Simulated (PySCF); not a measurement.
AlAs (charge −1, doublet)

```xyz
2

Al    0.0000    0.0000   -1.6329
As    0.0000    0.0000    0.5881
```

Method: PBE0/def2-TZVPPD, non-relativistic Hamiltonian with scalar-relativistic core potentials where named, at a bond length of 2.221 Å in PySCF 2.14.0.

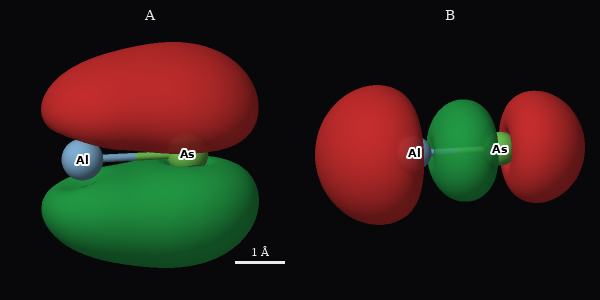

Figure 1. Two frontier α-spin orbitals, each drawn at the value that holds 80 % of its norm (green and red are the two phases), in no order; of a degenerate pair one member is drawn.

Name the orbitals and rank them from lowest to highest energy.

Answer. Orbital B: σ, occupied in this spin, −1.01 eV; shared between the atoms (Al 55 %, As 45 %).
Orbital A: π, occupied in this spin, −0.45 eV; mainly on As (65 %).

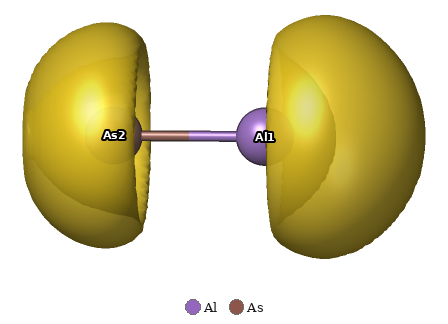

Figure 2. Isosurface of the ELF at 0.75 (yellow), seen from one side. Core shells and regions of very low density are left out.

Identify the bonds, lone pairs and shells in this picture.

Answer. The ELF exceeds this value in one ring or bowl of non-bonding electrons around As and one lobe on Al, pointing away from the bonds (non-bonding electrons). Along the contacts the grid gives the following. Al–As (2.22 Å): the ELF peaks at about 0.65 in the valence shell of As, 1.1 Å from its nucleus, and is about 0.65 at the midpoint.

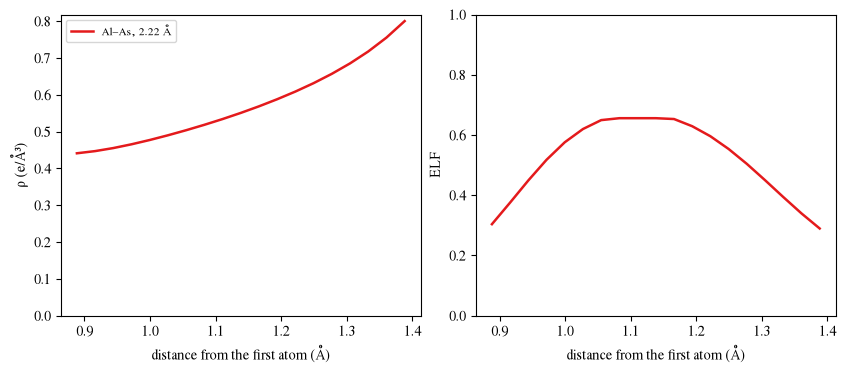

Figure 3. Total electron density and ELF along straight lines between neighbouring atoms. The curves leave out the atomic cores.

What can be read from the curves?

Answer. Al–As (2.22 Å): ρ at the midpoint is about 0.53 e/Å³; the ELF peaks at about 0.65 in the valence shell of As, 1.1 Å from its nucleus, and is about 0.65 at the midpoint.
